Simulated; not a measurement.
CH5BFGa

```csv
atom,x (Å),y (Å),z (Å)
B,-0.3935,0.9298,0.4698
C,0.8370,0.7213,-0.3056
F,2.0674,0.8235,0.2277
Ga,-0.3249,-1.1961,-0.1073
H,-1.4254,0.6281,-0.1622
H,-0.4653,1.1741,1.6449
H,0.8976,0.6299,-1.4001
H,-0.3892,-1.7621,-1.5629
H,-0.7153,-1.9947,1.1788
```

Computed with an electronic-structure code, RKS PBE0-D4/def2-SVP.

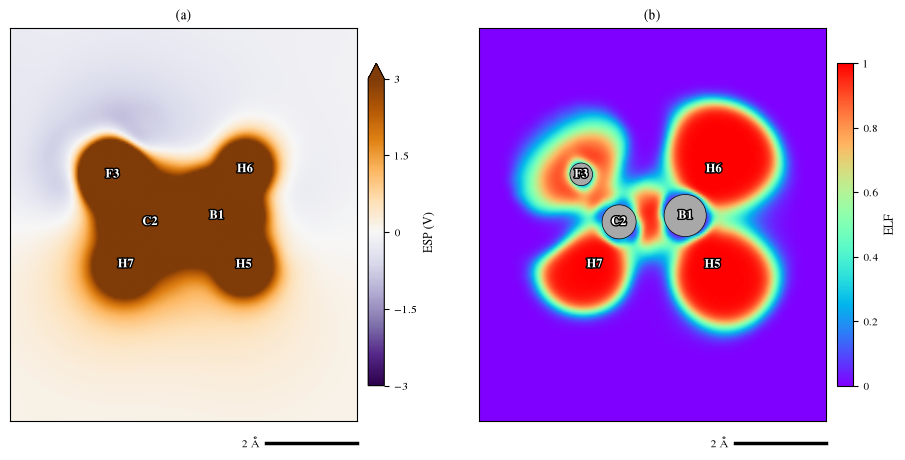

Figure 1. (a) electrostatic potential; (b) ELF on the plane of atoms B1, C2 and F3. Grey discs cover the atomic cores in the ELF map.

Question: Describe what can be read from this map.

Answer: The section cuts through B, C, F and H sites. C–F (1.34 Å): the ELF peaks at about 0.85 between the atoms; a polar covalent bond. C–B (1.47 Å): the ELF peaks at about 0.95 between the atoms, as expected for a covalent bond. C–H (1.10 Å): the ELF climbs to about 1 towards the hydrogen, as it does in any bond to H; a covalent bond by its length. B–H (1.20 Å): the ELF climbs to about 1 towards the hydrogen: an ordinary covalent bond to hydrogen. The ELF also peaks beside F3, away from the bonds: lone-pair regions. In this plane, outside the dense part of the molecule, the potential is most negative (−0.9 V) near F3.

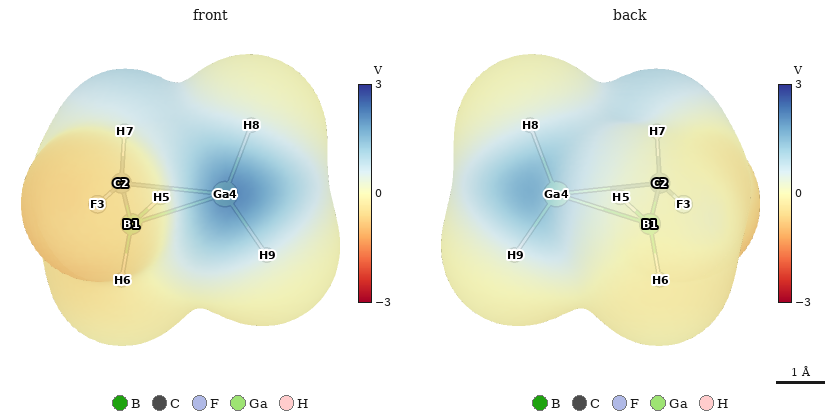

Figure 2. The molecular electrostatic potential painted on the density surface at 0.001 e/bohr³, seen from the front and from behind; red is negative and blue positive.

Question: Which sites attract a positive test charge, and which a negative one?

Answer: A positive charge is drawn to the negative regions and a negative charge to the positive ones. The most negative region (about −0.8 V) lies over F3, the most positive (about +2.1 V) over Ga4.

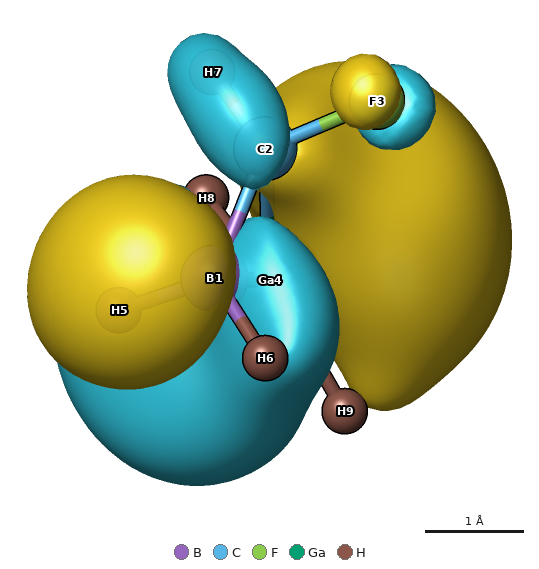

Figure 3. The LUMO at ±0.08 Å⁻³ᐟ² (yellow and cyan are the two phases), seen at an oblique angle.

Question: Where does this orbital lie, and at what energy?

Answer: Its weight (Hirshfeld) is mainly on Ga4 (about 55 %), B1 (about 20 %) and C2 (about 5 %). Its energy is −1.92 eV.

Cost: the PBE0-D4/def2-SVP relaxation behind this (9 atoms in its input) took 69 s of wall time on 2 threads of Arm Neoverse V1, with a peak memory of 0.22 GiB. The command was `dft run input.yaml --threads 2 --pin off --max-ram 3072MiB --backend cpu --events-out ev --progress --plain --runs-dir out`. The host was shared with other jobs. The program was a development build.
